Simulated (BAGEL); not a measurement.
# PBE0/def2-SVP (density fitting with qzvpp-jkfit) run of SiHCl3O (SMILES O[Si](Cl)(Cl)Cl)

Aim: the energy change on altering one bond length of SiHCl3O at PBE0/def2-SVP (density fitting with qzvpp-jkfit), from 2 runs. 

The results are computed with BAGEL 1.2.2.

1 further run of the same task is left out (set aside as unsound or not needed).

**1. The molecule**

SiHCl3O has 6 atoms, charge 0, and is taken as a singlet. As SMILES, `O[Si](Cl)(Cl)Cl`. The coordinates come from a PBE0-D4/def2-TZVP relaxation.

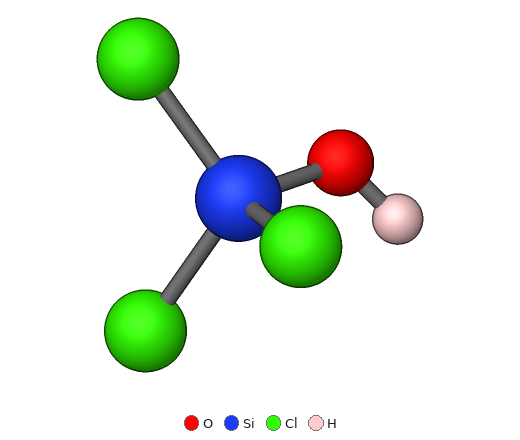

Viewed from a chosen angle; oxygen red, silicon blue, chlorine green, hydrogen pink.

**2. The energy at PBE0/def2-SVP (density fitting with qzvpp-jkfit)**

Input file input.json:

```json
{ "bagel": [

{
  "title": "molecule",
  "basis": "svp",
  "df_basis": "qzvpp-jkfit",
  "angstrom": true,
  "geometry": [
    { "atom": "O", "xyz": [      -0.778500,       0.456100,       0.986200 ] },
    { "atom": "Si", "xyz": [       0.185900,       0.049000,      -0.245600 ] },
    { "atom": "Cl", "xyz": [       1.819700,      -0.969100,       0.401800 ] },
    { "atom": "Cl", "xyz": [      -0.787000,      -1.126700,      -1.586000 ] },
    { "atom": "Cl", "xyz": [       0.754300,       1.771600,      -1.126800 ] },
    { "atom": "H", "xyz": [      -1.152300,      -0.245000,       1.524300 ] }
  ]
},

{
  "title": "ks",
  "xc_func": "pbe0"
},

{
  "title": "print",
  "file": "orbitals.molden",
  "orbitals": true
}

]}
```

The run is started by

```console
$ BAGEL_NUM_THREADS=1 BAGEL input.json > input.out
```

Output:

```text
* using 1 threads per process

  ===============================================================
  ===============================================================

  *** Geometry ***

  { "atom" : "O", "xyz" : [     -1.471152,      0.861904,      1.863648 ] },
  { "atom" : "Si", "xyz" : [      0.351300,      0.092597,     -0.464117 ] },
  { "atom" : "Cl", "xyz" : [      3.438735,     -1.831334,      0.759292 ] },
  { "atom" : "Cl", "xyz" : [     -1.487214,     -2.129154,     -2.997106 ] },
  { "atom" : "Cl", "xyz" : [      1.425420,      3.347839,     -2.129343 ] },
  { "atom" : "H", "xyz" : [     -2.177531,     -0.462983,      2.880510 ] },

  Number of auxiliary basis functions:      607

  Since a DF basis is specified, we compute 2- and 3-index integrals:
    o Being stored without compression. Storage requirement is 0.040 GB

  Number of basis functions:       91
  Number of electrons      :       74

    * METHOD: MOLECULE                             0.39

  *** Kohn-Sham DFT ***

    * Removing 11887 points whose weight is below 1.00e-10
    * Grid points: 77549

  === Nuclear Repulsion ===
   449.8841242048

       - DIIS with orbital gradients will be used.

  === KS iteration (pbe0 / svp) ===
      0      -1711.46254659          0.11239276           0.52
      1      -1670.22478293          0.15857476           0.47
      2      -1709.24632676          0.10231108           0.46
      3      -1733.04023188          0.09858213           0.48
      4      -1743.74818837          0.03688622           0.48
      5      -1740.81367778          0.05329360           0.48
      6      -1744.33342482          0.02646568           0.47
      7      -1744.68476237          0.01495208           0.49
      8      -1744.85397246          0.00627351           0.48
      9      -1744.88166076          0.00167790           0.47
     10      -1744.88421070          0.00065076           0.47
     11      -1744.88466780          0.00013397           0.48
     12      -1744.88467947          0.00003298           0.48
     13      -1744.88468014          0.00000554           0.48
     14      -1744.88468016          0.00000126           0.48
     15      -1744.88468016          0.00000073           0.48
     16      -1744.88468016          0.00000013           0.47
     17      -1744.88468016          0.00000007           0.48
     18      -1744.88468016          0.00000001           0.48
     19      -1744.88468016          0.00000001           0.48
    * SCF iteration converged.

    * Permanent dipole moment:
           (    0.357395,     0.387661,    -0.494791) a.u.

    * METHOD: KS                                   9.97

    * METHOD: PRINT                                0.02

  ===============================================================
```

Run time: 11 s. Hardware: 1 thread of Arm Neoverse V1, shared host; peak memory 0.41 GiB.

**3. The distorted shape**

Input file dft.json:

```json
{ "bagel": [

{
  "title": "molecule",
  "basis": "svp",
  "df_basis": "qzvpp-jkfit",
  "angstrom": true,
  "geometry": [
    { "atom": "O", "xyz": [   -1.935757,    0.944610,    2.464331 ] },
    { "atom": "Si", "xyz": [    0.185900,    0.049000,   -0.245600 ] },
    { "atom": "Cl", "xyz": [    1.819700,   -0.969100,    0.401800 ] },
    { "atom": "Cl", "xyz": [   -0.787000,   -1.126700,   -1.586000 ] },
    { "atom": "Cl", "xyz": [    0.754300,    1.771600,   -1.126800 ] },
    { "atom": "H", "xyz": [   -2.309557,    0.243510,    3.002431 ] }
  ]
},
{
  "title": "ks",
  "xc_func": "pbe0"
},
{
  "title": "print",
  "file": "orbitals.molden",
  "orbitals": true
}

]}
```

The run is started by

```console
$ BAGEL_NUM_THREADS=1 BAGEL dft.json > dft.out
```

Output:

```text
* using 1 threads per process

  ===============================================================
  ===============================================================

  *** Geometry ***

  { "atom" : "O", "xyz" : [     -3.658051,      1.785054,      4.656911 ] },
  { "atom" : "Si", "xyz" : [      0.351300,      0.092597,     -0.464117 ] },
  { "atom" : "Cl", "xyz" : [      3.438735,     -1.831334,      0.759292 ] },
  { "atom" : "Cl", "xyz" : [     -1.487214,     -2.129154,     -2.997106 ] },
  { "atom" : "Cl", "xyz" : [      1.425420,      3.347839,     -2.129343 ] },
  { "atom" : "H", "xyz" : [     -4.364430,      0.460167,      5.673772 ] },

  Number of auxiliary basis functions:      607

  Since a DF basis is specified, we compute 2- and 3-index integrals:
    o Being stored without compression. Storage requirement is 0.040 GB

  Number of basis functions:       91
  Number of electrons      :       74

    * METHOD: MOLECULE                             0.37

  *** Kohn-Sham DFT ***

    * Removing 9973 points whose weight is below 1.00e-10
    * Grid points: 79463

  === Nuclear Repulsion ===
   399.9422898117

       - DIIS with orbital gradients will be used.

  === KS iteration (pbe0 / svp) ===
      0      -1698.96440580          0.09565420           0.49
      1      -1476.21043999          0.10202789           0.46
      2      -1642.30293360          0.09793133           0.45
      3      -1721.09762373          0.04073428           0.48
      4      -1715.48519377          0.07301159           0.47
      5      -1742.99401838          0.04214508           0.47
      6      -1743.97431742          0.02613825           0.47
      7      -1743.79973761          0.03060774           0.46
      8      -1743.95764269          0.02717435           0.48
      9      -1740.34438866          0.04301864           0.48
     10      -1744.58335542          0.00761573           0.48
     11      -1744.62840676          0.00419890           0.48
     12      -1744.64068062          0.00216775           0.49
     13      -1744.63927901          0.00250946           0.48
     14      -1744.64208446          0.00177243           0.48
     15      -1744.64435708          0.00074098           0.48
     16      -1744.64485606          0.00009831           0.48
     17      -1744.64485774          0.00008129           0.49
     18      -1744.64486425          0.00001365           0.47
     19      -1744.64486440          0.00000569           0.47
     20      -1744.64486444          0.00000078           0.45
     21      -1744.64486444          0.00000015           0.46
     22      -1744.64486444          0.00000004           0.47
     23      -1744.64486444          0.00000002           0.48
     24      -1744.64486444          0.00000002           0.48
     25      -1744.64486444          0.00000000           0.48
    * SCF iteration converged.

    * Permanent dipole moment:
           (   -0.618377,     0.718672,     0.757618) a.u.

    * METHOD: KS                                  12.72

    * METHOD: PRINT                                0.02

  ===============================================================
```

Wall time 14 s (1 thread of Arm Neoverse V1, shared host); peak memory 0.41 GiB.

**4. What came out**

Level: PBE0/def2-SVP (density fitting with qzvpp-jkfit).

| quantity | value |
| --- | --- |
| first shape: total energy | -1744.88468 Eh |
| first shape: dipole moment | 1.84 D |
| first shape: HOMO energy | -9.18 eV |
| first shape: LUMO energy | 0.42 eV |
| first shape: HOMO–LUMO gap | 9.60 eV |
| distorted shape: total energy | -1744.64486 Eh |
| distorted shape: dipole moment | 3.08 D |
| distorted shape: HOMO energy | -6.84 eV |
| distorted shape: LUMO energy | -4.86 eV |
| distorted shape: HOMO–LUMO gap | 1.99 eV |
| energy change with the O1–Si2 bond stretched from 1.617 to 3.556 Å | 6.526 eV |

In words: One bond (distorted shape) is far stretched, which a spin-restricted single reference describes badly; a broken-symmetry solution may lie lower. With the O1–Si2 bond stretched from 1.617 to 3.556 Å the energy rises by 6.53 eV (630 kJ/mol). The first shape isn't relaxed at this level, so the change isn't measured from a minimum. A restricted reference can't describe the breaking bond well at this length.
